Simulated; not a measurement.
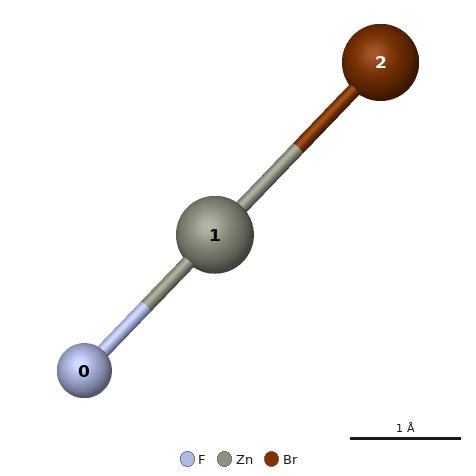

The structure as it stands in the input. Atoms are numbered from 0, in the order of the input.

Input file:

```yaml
crystal:
  periodic: [false, false, false]
  atoms:
    - {symbol: F, position_ang: [-1.537561, 0.802315, -0.760513]}
    - {symbol: Zn, position_ang: [-0.129629, 0.046071, -0.066538]}
    - {symbol: Br, position_ang: [1.656289, -0.913186, 0.813752]}
basis:
  gaussian: {orbitals: def2-SVP}
hamiltonian: {xc: {name: revPBE}, dispersion: d3bj}
md: {timestep: 0.5 fs, n_steps: 30, ensemble: nvt_nose_hoover, temperature: 1000, initial_velocities: maxwell_boltzmann, seed: 174}
```

It was started with:

```sh
dft run in.yaml --threads 4 --pin off --events-out ev --progress --plain --max-ram 10444MiB
```

Result (its end):

```
mean field -121157.08196906 eV, -4452.4406391432 hartree, gradient 8.3e-5 eV, S^2 0.000000; 0 other end points of the search recorded, 0 dependent functions left out
the calculation of the forces begins
reference -121157.08202874 eV, -4452.4406413363 hartree; 37, 37 occupied and 40, 40 virtual orbitals, 851 factors
md step    29: t =    14.50 fs  T =   910.6 K  F+E_penalty+E_count = -121157.18088259 eV  E_kin = 0.117699 eV  conserved = -121157.06329503 eV  (20 SCF iters)
these checks for a lower state are left out or cut short: starts, cluster_reference, orbital_swaps, neighbouring_geometries, increment
851 factors; their error is unknown
mean field -121157.08225395 eV, -4452.4406496126 hartree, gradient 4.1e-5 eV, S^2 0.000000; 0 other end points of the search recorded, 0 dependent functions left out
the calculation of the forces begins
reference -121157.08231362 eV, -4452.4406518056 hartree; 37, 37 occupied and 40, 40 virtual orbitals, 851 factors
851 factors; their error is unknown
mean field -121157.08225395 eV, -4452.4406496126 hartree, gradient 4.1e-5 eV, S^2 0.000000; 1 other end points of the search recorded, 0 dependent functions left out
the calculation of the forces begins
reference -121157.08231362 eV, -4452.4406518056 hartree; 37, 37 occupied and 40, 40 virtual orbitals, 851 factors
md step    30: t =    15.00 fs  T =   912.5 K  F+E_penalty+E_count = -121157.18112529 eV  E_kin = 0.117952 eV  conserved = -121157.06329655 eV  (27 SCF iters)
Total energy: -121157.18118497 eV, -4452.4442852606 hartree
Atom 0 at    -1.560410     0.867910    -0.695248 Å, force    -0.484969     0.243196    -0.263860 eV/Å
Atom 1 at    -0.153378     0.031303    -0.117745 Å, force     0.810619    -0.376840     0.483601 eV/Å
Atom 2 at     1.681154    -0.916699     0.840134 Å, force    -0.325651     0.133644    -0.219742 eV/Å
Dipole moment:     0.048156    -0.073001    -0.043906 e Å
```

The calculation finished and met its thresholds.

The run behind this (3 atoms in its input) took 16 s of wall time on 4 threads of Arm Neoverse V1. The host was shared, so the time is rough. The program was a development build.
